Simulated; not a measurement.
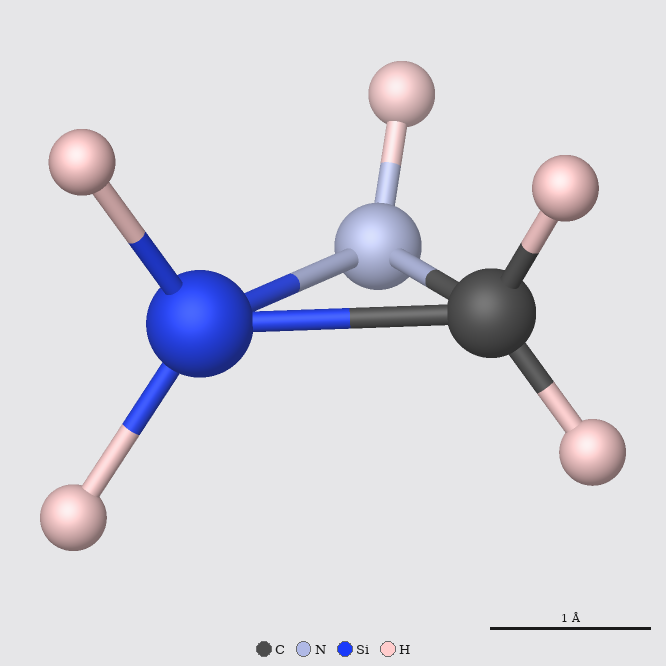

A ball-and-stick model of a molecule.

The geometry was computed by an optimisation with PBE0-D4/def2-TZVP. No frequency run is at hand to confirm it as a minimum.

Q: Which formula does it have?

A: CH5NSi, 8 atoms: 1 carbon, 5 hydrogen, 1 nitrogen and 1 silicon.

Q: How many bonds of each kind are drawn?

A: 2 C–H, 2 Si–H, 1 C–N, 1 N–Si, 1 C–Si, 1 N–H.

Q: Does it have rings?

A: Independent rings (smallest set): 1 of 3 members.

Q: Which point group does it belong to?

A: C1.

Q: Write the SMILES.

A: C1N[SiH2]1

Cost: the PBE0-D4/def2-TZVP relaxation behind this (8 atoms in its input) took 37 s of wall time on 2 threads of Arm Neoverse N1. The host was shared, and the program was a development build.
